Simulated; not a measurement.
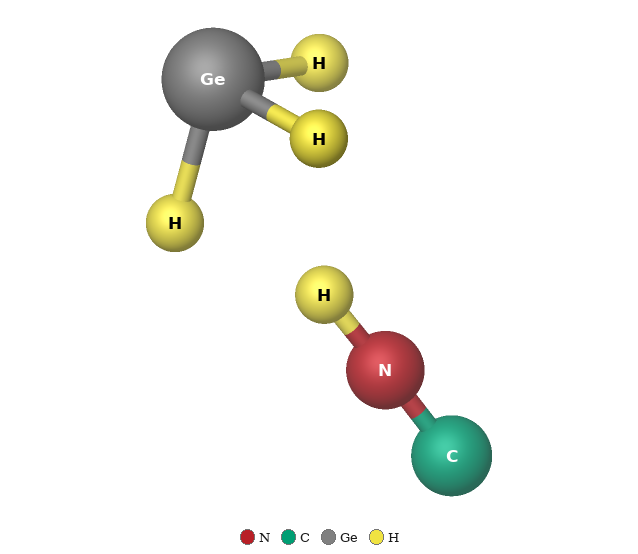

State: charge −1, singlet. The geometry was computed by an optimisation with PBE0-D4/def2-TZVPD. No frequency run is at hand to confirm it as a minimum. Method: RKS B3LYP-D4/def2-TZVPPD.

### Estimate the dispersion correction.

−17.8 kJ/mol.

Run time: the B3LYP-D4/def2-TZVPPD run behind this (7 atoms in its input) needed 3 s on 2 threads of Arm Neoverse V2. The host was shared, so the time is rough. The program was a development build.
